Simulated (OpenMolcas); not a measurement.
Run report: C4H12Fe (charge −1), single-point calculation (part 1 of 3)

System: C4H12Fe, charge −1, multiplicity 2, SMILES [CH3][Fe-]([CH3])([CH3])[CH3].
Method: CASPT2/ANO-R1, sfX2C (OpenMolcas 26.06).

The geometry comes from this level: GFN2-xTB.

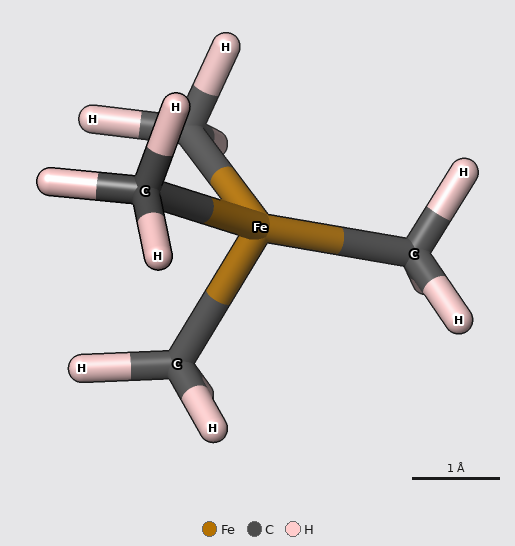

Fig. 1: The structure as given in the input (stick view, seen at a tilt). Sticks mark near contacts. Bond lengths as drawn: C–Fe 1.99 to 2.03 Å and C–H 1.09 to 1.11 Å.

**Input**
```
* C4H12Fe CASPT2

&gateway
 coord
 17
 angstrom
 Fe      -0.213150       0.360080       0.302480
 C        0.232440      -0.408550       2.122060
 H       -0.743110      -0.460470       2.648540
 H        0.825800       0.363000       2.651600
 H        0.731330      -1.359280       2.330530
 C        1.572890       0.060030      -0.525790
 H        1.664580       0.077280      -1.617270
 H        2.187370      -0.774290      -0.169370
 H        2.038220       0.995740      -0.144170
 C       -0.938040       1.617020      -1.111350
 H       -0.795700       1.544320      -2.193520
 H       -0.530980       2.608640      -0.821550
 H       -2.033200       1.678840      -0.958650
 C       -0.829920      -1.335330      -0.540100
 H       -1.860520      -1.302580      -0.121980
 H       -0.382890      -2.283100      -0.220790
 H       -0.925130      -1.381340      -1.630680
 basis = ANO-R1
 group = NoSym
 ricd

&seward

&rasscf
 fileorb = $CurrDir/step2.RasOrb
 spin = 2
 nactel = 7 0 0
 inactive = 28
 ras2 = 7
 orblisting = Nothing
 orbappear = Compact

&caspt2
 ipea = 0
 imaginary = 0.1
```

Launch command:
```bash
export MOLCAS_MEM=1860
pymolcas step9.input > step9.log
```

**The program's output**
```
--- Start Module: gateway ---

                                              &GATEWAY

                       available to each process: 1.9 GB of memory, 1 thread

++    Symmetry information:
      ---------------------

                    Character Table for C1

                             E
                    a        1  x, y, xy, Rz, z, xz, Ry, yz, Rx, I
--

++    Basis set information:
      ----------------------

      Basis set label: FE.ANO-R...5S4P2D1F.

      Electronic valence basis set:
      ------------------
      Associated Effective Charge  26.000000 au
      Associated Actual Charge     26.000000 au
      Nuclear Model: Finite nucleus - Gaussian distribution
        Gaussian exponent, Xi/bohr**(-2):  2.95784E+08

      Shell  nPrim  nBasis  Cartesian Spherical Contaminant
         s      20       5        X
         p      12       4        X
         d       9       2                 X
         f       5       1                 X

      Basis set label: C.ANO-R...3S2P1D.

      Electronic valence basis set:
      ------------------
      Associated Effective Charge   6.000000 au
      Associated Actual Charge      6.000000 au
      Nuclear Model: Finite nucleus - Gaussian distribution
        Gaussian exponent, Xi/bohr**(-2):  6.80775E+08

      Shell  nPrim  nBasis  Cartesian Spherical Contaminant
         s      12       3        X
         p       7       2        X
         d       3       1                 X

      Basis set label: H.ANO-R...2S1P.

      Electronic valence basis set:
      ------------------
      Associated Effective Charge   1.000000 au
      Associated Actual Charge      1.000000 au
      Nuclear Model: Finite nucleus - Gaussian distribution
        Gaussian exponent, Xi/bohr**(-2):  2.12482E+09

      Shell  nPrim  nBasis  Cartesian Spherical Contaminant
         s       7       2        X
         p       4       1        X

      Basis set label: C.ANO-R...3S2P1D.

      Electronic valence basis set:
      ------------------
      Associated Effective Charge   6.000000 au
      Associated Actual Charge      6.000000 au
      Nuclear Model: Finite nucleus - Gaussian distribution
        Gaussian exponent, Xi/bohr**(-2):  6.80775E+08

      Shell  nPrim  nBasis  Cartesian Spherical Contaminant
         s      12       3        X
         p       7       2        X
         d       3       1                 X

      Basis set label: H.ANO-R...2S1P.

      Electronic valence basis set:
      ------------------
      Associated Effective Charge   1.000000 au
      Associated Actual Charge      1.000000 au
      Nuclear Model: Finite nucleus - Gaussian distribution
        Gaussian exponent, Xi/bohr**(-2):  2.12482E+09

      Shell  nPrim  nBasis  Cartesian Spherical Contaminant
         s       7       2        X
         p       4       1        X

      Basis set label: C.ANO-R...3S2P1D.

      Electronic valence basis set:
      ------------------
      Associated Effective Charge   6.000000 au
      Associated Actual Charge      6.000000 au
      Nuclear Model: Finite nucleus - Gaussian distribution
        Gaussian exponent, Xi/bohr**(-2):  6.80775E+08

      Shell  nPrim  nBasis  Cartesian Spherical Contaminant
         s      12       3        X
         p       7       2        X
         d       3       1                 X

      Basis set label: H.ANO-R...2S1P.

      Electronic valence basis set:
      ------------------
      Associated Effective Charge   1.000000 au
      Associated Actual Charge      1.000000 au
      Nuclear Model: Finite nucleus - Gaussian distribution
        Gaussian exponent, Xi/bohr**(-2):  2.12482E+09

      Shell  nPrim  nBasis  Cartesian Spherical Contaminant
         s       7       2        X
         p       4       1        X

      Basis set label: C.ANO-R...3S2P1D.

      Electronic valence basis set:
      ------------------
      Associated Effective Charge   6.000000 au
      Associated Actual Charge      6.000000 au
      Nuclear Model: Finite nucleus - Gaussian distribution
        Gaussian exponent, Xi/bohr**(-2):  6.80775E+08

      Shell  nPrim  nBasis  Cartesian Spherical Contaminant
         s      12       3        X
         p       7       2        X
         d       3       1                 X

      Basis set label: H.ANO-R...2S1P.

      Electronic valence basis set:
      ------------------
      Associated Effective Charge   1.000000 au
      Associated Actual Charge      1.000000 au
      Nuclear Model: Finite nucleus - Gaussian distribution
        Gaussian exponent, Xi/bohr**(-2):  2.12482E+09

      Shell  nPrim  nBasis  Cartesian Spherical Contaminant
         s       7       2        X
         p       4       1        X
--

++    Molecular structure info:
      -------------------------

                    ************************************************
                    **** Cartesian Coordinates / bohr, angstrom ****
                    ************************************************

     Center  Label                x              y              z                     x              y              z
        1      FE1             -0.402795       0.680453       0.571604             -0.213150       0.360080       0.302480
        2      C2               0.439248      -0.772048       4.010112              0.232440      -0.408550       2.122060
        3      H3              -1.404274      -0.870162       5.005015             -0.743110      -0.460470       2.648540
        4      H4               1.560536       0.685971       5.010798              0.825800       0.363000       2.651600
        5      H5               1.382013      -2.568667       4.404063              0.731330      -1.359280       2.330530
        6      C6               2.972331       0.113440      -0.993599              1.572890       0.060030      -0.525790
        7      H7               3.145600       0.146038      -3.056197              1.664580       0.077280      -1.617270
        8      H8               4.133530      -1.463196      -0.320063              2.187370      -0.774290      -0.169370
        9      H9               3.851678       1.881676      -0.272442              2.038220       0.995740      -0.144170
       10      C10             -1.772639       3.055725      -2.100147             -0.938040       1.617020      -1.111350
       11      H11             -1.503655       2.918342      -4.145152             -0.795700       1.544320      -2.193520
       12      H12             -1.003407       4.929615      -1.552504             -0.530980       2.608640      -0.821550
       13      H13             -3.842191       3.172548      -1.811586             -2.033200       1.678840      -0.958650
       14      C14             -1.568322      -2.523408      -1.020641             -0.829920      -1.335330      -0.540100
       15      H15             -3.515873      -2.461519      -0.230509             -1.860520      -1.302580      -0.121980
       16      H16             -0.723557      -4.314434      -0.417233             -0.382890      -2.283100      -0.220790
       17      H17             -1.748242      -2.610354      -3.081539             -0.925130      -1.381340      -1.630680

                    *************************************************
                    **** InterNuclear Distances / bohr, angstrom ****
                    *************************************************

     Atom centers         bohr        angstrom
    5 H5        2 C2      2.066844        1.093727
   11 H11      10 C10     2.067189        1.093909
    7 H7        6 C6      2.070120        1.095460
   16 H16      14 C14     2.070145        1.095474
   17 H17      14 C14     2.070563        1.095695
    8 H8        6 C6      2.070704        1.095769
   13 H13      10 C10     2.092836        1.107481
    4 H4        2 C2      2.093914        1.108051
    3 H3        2 C2      2.097149        1.109763
   12 H12      10 C10     2.098355        1.110402
    9 H9        6 C6      2.102374        1.112528
   15 H15      14 C14     2.102640        1.112669
   13 H13      11 H11     3.313443        1.753398
    5 H5        4 H4      3.315518        1.754497
    5 H5        3 H3      3.318051        1.755837
   12 H12      11 H11     3.319230        1.756461
    8 H8        7 H7      3.324466        1.759231
   17 H17      16 H16     3.324514        1.759257
    4 H4        3 H3      3.348385        1.771889
   13 H13      12 H12     3.348598        1.772002
    9 H9        7 H7      3.355634        1.775725
   16 H16      15 H15     3.356365        1.776112
    9 H9        8 H8      3.357064        1.776482
   17 H17      15 H15     3.357833        1.776889
   14 C14       1 FE1     3.762768        1.991171
    6 C6        1 FE1     3.763355        1.991482
    2 C2        1 FE1     3.826504        2.024898
   10 C10       1 FE1     3.828400        2.025902
   15 H15       1 FE1     4.495178        2.378746
    9 H9        1 FE1     4.500654        2.381644
   12 H12       1 FE1     4.788314        2.533867
    3 H3        1 FE1     4.802343        2.541291
    4 H4        1 FE1     4.853982        2.568616
   13 H13       1 FE1     4.870275        2.577239
    8 H8        1 FE1     5.095934        2.696652
   17 H17       1 FE1     5.097557        2.697511
   16 H16       1 FE1     5.101919        2.699819
    7 H7        1 FE1     5.102711        2.700238
   14 C14       6 C6      5.250831        2.778620
    5 H5        1 FE1     5.331985        2.821565
   11 H11       1 FE1     5.335525        2.823438
   11 H11       7 H7      5.521509        2.921857
   16 H16       5 H5      5.543106        2.933285
    8 H8        5 H5      5.577659        2.951570
   17 H17       7 H7      5.616764        2.972263
   16 H16       8 H8      5.632965        2.980837
   17 H17      11 H11     5.635386        2.982118
--

            Nuclear Potential Energy            342.34898843 au

--- Stop Module: gateway /rc=_RC_ALL_IS_WELL_ ---
--- Module gateway spent 2 seconds ---

--- Start Module: seward ---

                                              &SEWARD

                       available to each process: 1.9 GB of memory, 1 thread

               SEWARD will generate:
                  Multipole Moment integrals up to order  2
                  Kinetic Energy integrals
                  Nuclear Attraction integrals (finite nuclei - Gaussian type)
                  One-Electron Hamiltonian integrals
                  Velocity integrals
                  Relativistic X2C integrals
                  Orbital angular momentum around ( -0.1840   0.3102   0.2607 )
                  Velocity quadrupole around ( -0.1840   0.3102   0.2607 )
                  Atomic mean-field integrals
                  RI decomposed two-electron repulsion integrals stored Cholesky style
                   - acCD auxiliary basis
                   - CD Threshold:   1.00E-04

                   Integrals are discarded if absolute value <: 1.00E-14
                   Integral cutoff threshold is set to       <: 1.00E-16

            Nuclear Potential Energy            342.34898843 au

      Basis set specifications :
      Symmetry species         a
      Basis functions          150

--- Stop Module: seward /rc=_RC_ALL_IS_WELL_ ---
--- Module seward spent 8 seconds ---

--- Start Module: rasscf ---

                                              &RASSCF

                       available to each process: 1.9 GB of memory, 1 thread

      Header of the ONEINT file:
      --------------------------

      OrdInt status: non-squared

      Cartesian coordinates in angstrom:
      -----------------------------------------------------
      No.  Label        X            Y            Z
      -----------------------------------------------------
       1   FE1       -0.21315000   0.36008000   0.30248000
       2   C2         0.23244000  -0.40855000   2.12206000
       3   H3        -0.74311000  -0.46047000   2.64854000
       4   H4         0.82580000   0.36300000   2.65160000
       5   H5         0.73133000  -1.35928000   2.33053000
       6   C6         1.57289000   0.06003000  -0.52579000
       7   H7         1.66458000   0.07728000  -1.61727000
       8   H8         2.18737000  -0.77429000  -0.16937000
       9   H9         2.03822000   0.99574000  -0.14417000
      10   C10       -0.93804000   1.61702000  -1.11135000
      11   H11       -0.79570000   1.54432000  -2.19352000
      12   H12       -0.53098000   2.60864000  -0.82155000
      13   H13       -2.03320000   1.67884000  -0.95865000
      14   C14       -0.82992000  -1.33533000  -0.54010000
      15   H15       -1.86052000  -1.30258000  -0.12198000
      16   H16       -0.38289000  -2.28310000  -0.22079000
      17   H17       -0.92513000  -1.38134000  -1.63068000
      -----------------------------------------------------
      Nuclear repulsion energy =  342.34898843

++    Wave function specifications:
      -----------------------------
```

The OpenMolcas run behind this (17 atoms in its input) needed 97 s on one thread of Intel Xeon Platinum 8488C (Sapphire Rapids). The host was shared with other jobs, which can slow a run.
